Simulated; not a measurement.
# Ti2BN: geometry relaxation (part 1 of 3)

System: Ti2BN (4 atoms in the cell).
Method: DFT PBE, scalar-relativistic, plane waves, PAW, spin-polarised.

The structure was made by a generator, so it may or may not be a known phase. Figures and captions count atoms from 1; the log counts them from 0 in places.

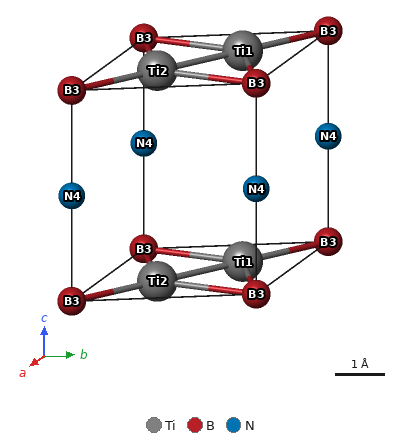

Fig. 1: The starting structure (ball-and-stick view of the cell of the calculation, seen slightly off an axis; atoms are numbered from 1 in the order of the input). An atom can appear more than once, as a periodic image.

## Input file
```yaml
crystal:
  lattice:
    - [3.80837264, 0.0, 0.0]
    - [-1.90418632, 3.29814745, 0.0]
    - [0.0, 0.0, 4.53740353]
  atoms:
    - { symbol: Ti, position: [0.33333333, 0.66666667, 0.0], spin: -1.0 }
    - { symbol: Ti, position: [0.66666667, 0.33333333, 0.0], spin: 1.0 }
    - { symbol: B, position: [0.0, 0.0, 0.0] }
    - { symbol: "N", position: [0.0, 0.0, 0.5] }
basis:
  ecutwfc: 420
kpoints:
  mp_grid: { grid: [6, 6, 4] }
hamiltonian:
  xc: pbe
scf:
  occupations: { method: gaussian, width: 0.1 }
  lower_state_search: "off"
output:
  forces: true
  stress: true
  eigenvalues: true
  populations: true
magnetization:
  spin_polarized: true
relax:
  adjacent_minimum: "off"
  f_tol: 0.04
  max_steps: 70
  cell: { stress_tol: 0.4 }
```

Launched with:
```bash
dft run input.yaml --threads 1 --pin off --max-ram 2560MiB --backend cpu --events-out ev --progress --plain --runs-dir out
```

## Log
```
Engine: dft, x86_64-unknown-linux-gnu
Pseudopotentials: kind: paw
Pseudopotential: Ti, paw, valence charge 12, recommended cutoff 420 eV (normal), Ti.paw
Pseudopotential: B, paw, valence charge 3, recommended cutoff 420 eV (normal), B.paw
Pseudopotential: N, paw, valence charge 5, recommended cutoff 420 eV (normal), N.paw
Functional definition: PBE
  parameter kappa = 0.804
  parameter beta = 0.06672455060314922
  exchange = pbe_x(kappa = kappa, mu = beta*pi^2/3)
  correlation = pbe_c(beta = beta)
Crystal: 4 atoms, lattice volume = 56.992 Å³
Basis set: ecut = 420 eV, 1131 PW (Γ), exchange–correlation on 54×54×64 points (8 copies of the dense FFT grid, shifted against one another)
Bands: 21, of which v1, the nominal top of the filled ones, is band 16 counted from 1 (15 counted from 0)
Symmetry: 12 space group operations
Space group: P-6m2 (ITA 187), of the structure as read, at distance tolerance 3.8e-5 Å
Magnetic group: BNS 191.237 (UNI 1467), of the structure as read, at distance tolerance 3.8e-5 Å
k-points: 21 of 144 (time reversal used)
Non-local potential: Ti, projectors of the file, l = 0: 3, l = 1: 2, l = 2: 3, l = 3: 1
Non-local potential: B, projectors of the file, l = 0: 2, l = 1: 2, l = 2: 1
Non-local potential: N, projectors of the file, l = 0: 2, l = 1: 2, l = 2: 1
PAW form: soft (Blöchl's): semilocal exchange-correlation on the pseudo side does not see the compensation charge
PAW one-centre angular grid: Ti, 590 points (default); XC on 64 Gauss nodes
PAW one-centre angular grid: B, 110 points (default); XC on 64 Gauss nodes
PAW one-centre angular grid: N, 110 points (default); XC on 64 Gauss nodes
Initial density: superposition of atomic densities (chi_scale 0.1, normalization cell, long waves kept (reshape's long-wave potential 0.04 eV rms))
Starting moments: Σ|m| = 2 μB on 2 of 4 sites
Starting magnetic order: antiferromagnet; an inversion exchanges its spin sublattices: spin-degenerate at every k-point
Initial wavefunctions: pseudopotential atomic-orbital guess
Functional: x = pbe(κ = 0.804, μ = 0.2195149727645171), c = pbe(β = 0.06672455060314922)
SCF iter   1: F=—  HF=-5547.462326 eV  |F-HF|=—  |Δ(HF+E_count)|=         —  Δρ=1.51e-1 (↑1.51e-1 ↓1.51e-1)  dr2=1.28e2  dr2_m=2.46e-1  M=0.000 μB ∫|m|=1.155 μB  β_m=0.30  ethr=3.10e-3  ⟨swp⟩=5.3  Hψ=3962  notcnv=0
preconditioner: auto → Resta (q_TF=auto, 2.478 Å⁻¹)  ε∞=14.5  [insulator: Δε(μ)=0.116 eV  Ē_g=5.345 eV  σ=0.100 eV  W_gap=0.59  n_scr=20 (ndim 8)  ℏωp=19.7 eV  f_vac=0.000  D(μ)=2.76/eV (n_scr^D=22)  ε∞_Penn≈14.5]
spin=Collinear: Resta preconditioning applied to the charge; magnetization (m = ρ↑ − ρ↓) channel mixes plain (no charge-response kernel on spin).
SCF iter   2: F=—  HF=-5533.743586 eV  |F-HF|=—  |Δ(HF+E_count)|=    1.37e1  Δρ=6.25e-2 (↑6.25e-2 ↓6.25e-2)  dr2=7.81e0  dr2_m=5.70e-1  M=-0.000 μB ∫|m|=0.487 μB  β_m=0.30  ethr=3.10e-3  ⟨swp⟩=4.0  Hψ=2600  notcnv=0  defer=10
preconditioner: auto → Kerker (q_TF=auto, 2.478 Å⁻¹)  [metal: Δε(μ)=0.065 eV  Ē_g=5.736 eV  σ=0.100 eV  W_gap=0.35  n_scr=20 (ndim 8)  ℏωp=19.7 eV  f_vac=0.000  D(μ)=2.89/eV (n_scr^D=22)]
spin=Collinear: Kerker preconditioning applied to the charge; magnetization (m = ρ↑ − ρ↓) channel mixes plain (no charge-response kernel on spin).
SCF iter   3: F=—  HF=-5533.005211 eV  |F-HF|=—  |Δ(HF+E_count)|=   7.38e-1  Δρ=3.60e-2 (↑3.60e-2 ↓3.60e-2)  dr2=6.10e0  dr2_m=2.46e-1  M=0.000 μB ∫|m|=0.550 μB  β_m=0.30  ethr=3.10e-3  ⟨swp⟩=3.0  Hψ=1934  notcnv=0  defer=10
SCF iter   4: F=—  HF=-5532.887631 eV  |F-HF|=—  |Δ(HF+E_count)|=   1.18e-1  Δρ=5.50e-2 (↑5.50e-2 ↓5.50e-2)  dr2=8.88e0  dr2_m=1.84e-1  M=-0.000 μB ∫|m|=0.398 μB  β_m=0.30  ethr=3.10e-3  ⟨swp⟩=3.4  Hψ=1807  notcnv=0  defer=14
SCF iter   5: F=—  HF=-5532.321826 eV  |F-HF|=—  |Δ(HF+E_count)|=   5.66e-1  Δρ=3.24e-2 (↑3.24e-2 ↓3.24e-2)  dr2=2.83e0  dr2_m=9.96e-2  M=-0.000 μB ∫|m|=0.375 μB  β_m=0.30  ethr=3.10e-3  ⟨swp⟩=2.1  Hψ=1478  notcnv=0  defer=2
SCF iter   6: F=—  HF=-5532.047058 eV  |F-HF|=—  |Δ(HF+E_count)|=   2.75e-1  Δρ=1.37e-2 (↑1.37e-2 ↓1.37e-2)  dr2=4.38e-1  dr2_m=5.29e-2  M=-0.000 μB ∫|m|=0.365 μB  β_m=0.30  ethr=3.10e-3  ⟨swp⟩=2.4  Hψ=1432  notcnv=0  defer=2
Mixer restart at iter 6: flushing history
spin-set hold released at iteration 6 (site moments contracting): the magnetisation degrees of freedom join the quasi-Newton model from the next iteration; the mixer history was flushed
SCF iter   7: F=—  HF=-5532.043215 eV  |F-HF|=—  |Δ(HF+E_count)|=   3.84e-3  Δρ=1.13e-2 (↑1.13e-2 ↓1.13e-2)  dr2=1.73e-1  dr2_m=4.22e-2  M=-0.000 μB ∫|m|=0.283 μB  β_m=0.31  ethr=1.37e-3  ⟨swp⟩=2.1  Hψ=1358  notcnv=0  defer=8
SCF iter   8: F=—  HF=-5532.038337 eV  |F-HF|=—  |Δ(HF+E_count)|=   4.88e-3  Δρ=7.98e-3 (↑7.98e-3 ↓7.98e-3)  dr2=7.32e-2  dr2_m=2.69e-2  M=-0.000 μB ∫|m|=0.259 μB  β_m=0.19  ethr=5.41e-4  ⟨swp⟩=2.0  Hψ=1178  notcnv=0  defer=10
SCF iter   9: F=—  HF=-5532.041956 eV  |F-HF|=—  |Δ(HF+E_count)|=   3.62e-3  Δρ=5.66e-3 (↑5.66e-3 ↓5.66e-3)  dr2=3.47e-2  dr2_m=1.39e-2  M=-0.000 μB ∫|m|=0.191 μB  β_m=0.40  ethr=2.29e-4  ⟨swp⟩=1.1  Hψ=874  notcnv=0  defer=10
SCF iter  10: F=—  HF=-5532.047351 eV  |F-HF|=—  |Δ(HF+E_count)|=   5.40e-3  Δρ=1.01e-3 (↑1.01e-3 ↓1.01e-3)  dr2=4.50e-3  dr2_m=2.09e-4  M=-0.000 μB ∫|m|=0.039 μB  β_m=0.65  ethr=1.08e-4  ⟨swp⟩=2.0  Hψ=1244  notcnv=0  defer=10
SCF iter  11: F=—  HF=-5532.047771 eV  |F-HF|=—  |Δ(HF+E_count)|=   4.19e-4  Δρ=2.75e-4 (↑2.73e-4 ↓2.75e-4)  dr2=3.12e-4  dr2_m=6.99e-6  M=-0.000 μB ∫|m|=0.003 μB  β_m=0.82  ethr=1.41e-5  ⟨swp⟩=2.0  Hψ=1121  notcnv=0  defer=10
SCF iter  12: F=—  HF=-5532.047866 eV  |F-HF|=—  |Δ(HF+E_count)|=   9.54e-5  Δρ=1.32e-4 (↑1.32e-4 ↓1.08e-4)  dr2=3.09e-5  dr2_m=2.86e-6  M=-0.000 μB ∫|m|=0.004 μB  β_m=0.91  ethr=9.77e-7  ⟨swp⟩=2.0  Hψ=1244  notcnv=0  defer=10
SCF iter  13: F=—  HF=-5532.047862 eV  |F-HF|=—  |Δ(HF+E_count)|=   4.30e-6  Δρ=1.17e-4 (↑5.49e-5 ↓1.17e-4)  dr2=2.34e-5  dr2_m=6.77e-7  M=0.000 μB ∫|m|=0.002 μB  β_m=0.79  ethr=9.66e-8  ⟨swp⟩=2.0  Hψ=1148  notcnv=0  defer=12
SCF iter  14: F=—  HF=-5532.047861 eV  |F-HF|=—  |Δ(HF+E_count)|=   4.32e-7  Δρ=7.61e-5 (↑7.61e-5 ↓3.74e-5)  dr2=1.01e-5  dr2_m=2.98e-7  M=-0.000 μB ∫|m|=0.001 μB  β_m=0.66  ethr=7.31e-8  ⟨swp⟩=2.0  Hψ=1144  notcnv=0  defer=12
SCF iter  15: F=—  HF=-5532.047861 eV  |F-HF|=—  |Δ(HF+E_count)|=   3.54e-7  Δρ=2.47e-5 (↑2.47e-5 ↓8.58e-6)  dr2=6.31e-7  dr2_m=7.99e-8  M=0.000 μB ∫|m|=0.001 μB  β_m=0.83  ethr=3.14e-8  ⟨swp⟩=1.6  Hψ=969  notcnv=0  defer=12
iter 16 did not close the SCF: its close was put off for a magnetic moment that had not settled (scf_convergence_deferred on its scf_iter line)
SCF iter  16: F=-5532.047861 eV  HF=-5532.047861 eV  |F-HF|=1.92e-8  |Δ(HF+E_count)|=   9.43e-8  Δρ=4.06e-6 (↑4.06e-6 ↓3.07e-6)  dr2=2.88e-8  dr2_m=3.11e-9  M=0.000 μB ∫|m|=0.000 μB  β_m=0.91  ethr=3.13e-10  ⟨swp⟩=3.9  Hψ=3369  notcnv=0
iter 17 did not close the SCF: its close was put off for a magnetic moment that had not settled (scf_convergence_deferred on its scf_iter line)
SCF iter  17: F=-5532.047861 eV  HF=-5532.047861 eV  |F-HF|=6.71e-10  |Δ(HF+E_count)|=   6.39e-9  Δρ=1.01e-6 (↑1.01e-6 ↓6.12e-7)  dr2=1.51e-9  dr2_m=6.48e-11  M=0.000 μB ∫|m|=0.000 μB  β_m=0.96  ethr=9.00e-11  ⟨swp⟩=2.0  Hψ=2538  notcnv=0
SCF iter  18: F=-5532.047861 eV  HF=-5532.047861 eV  |F-HF|=1.05e-10  |Δ(HF+E_count)|=  3.67e-10  Δρ=2.62e-7 (↑2.45e-7 ↓2.62e-7)  dr2=1.75e-10  dr2_m=4.87e-13  M=0.000 μB ∫|m|=0.000 μB  ethr=4.73e-12  ⟨swp⟩=1.0  Hψ=2263  notcnv=0
WARN: the starting moments were not kept: the SCF closed with an absolute magnetisation of 8.0e-6 μB, where they sum to 2 μB in size (2 sites). That is at most 0.1 of that sum. Measured as dr2_m measures the in/out step, that magnetisation stands 1.2e-11 eV from none, at or under the dr2_threshold of 1.0e-7 eV: it is no larger than a step whose dr2_m would equal this threshold. The system may hold no moment; this SCF shows only that its start led to no more than that. To try another start: raise the starting moments (crystal.atoms[].spin, magnetization.per_species, magnetization.initial_magnetization, or on a non-collinear deck that types none of these the spinor_matrix: blocks that start its atoms; where the total moment is fixed, keep their sum and leave initial_magnetization as it is; typed ones take the place of any that the run laid by itself, positive ones on a crystal's lanthanoids without a Hubbard term where scf.initial_density.shell_occupations: [] is typed) or, if the notice of its spin-set hold's release reads "site moments contracting" or "site moments show no strong build", lengthen the hold (scf.mixing.spin_hold: { on: { confirm: 4 } }). Each may lead to a state that holds a moment. A second SCF, from the converged charge density, with the starting moments and any scf.initial_density.shell_occupations laid on it anew, would have followed, and was not run: the deck does not ask for one (magnetization.retry_lost_moments is false, the default). To let it run, set magnetization.retry_lost_moments: true and run the deck again, where that key's refused combinations let it; where memory then withholds it, that run's warning says so.
SCF 1 converged in 18 iterations: F = -5532.047861 eV  dr2 = 1.75e-10
  greatest PAW one-centre occupation: 0.999 electrons in one spin orbital (limit 2), on the Ti atom at site 1 (counted from 0), in its partial waves of l = 0
relax step   1: F+E_penalty+E_count = -5532.04786102 eV  Δ(F+E_penalty+E_count) = +0.000e0 eV  max|allowed force component| = 5.736e-16 eV/Å  Δτ_max = 0.0000 Å  P = +6.664 GPa  Ω = 56.992 Å³  (18 SCF iters, dr2 threshold 1.00e-7 eV, accepted)
Crystal: 4 atoms, lattice volume = 56.415 Å³
Basis set: ecut = 420 eV, 1119 PW (Γ), exchange–correlation on 54×54×64 points (8 copies of the dense FFT grid, shifted against one another)
Initial density: handed on by an earlier stage of this run
Starting moments: Σ|m| = 2 μB on 2 of 4 sites; this step starts from the density that it was given
Initial wavefunctions: those handed on with the density
iter 1 solved again at ethr=1.14e-4 eV; its pass at ethr=3.10e-3 eV (dr2=3.64e-2 eV) is discarded
```

The PBE cell relaxation behind this (4 atoms in its input) took 47 s of wall time on one thread of AMD EPYC 9R45 (Zen 5), with a peak memory of 0.44 GiB. The host was shared, and the program was a development build.
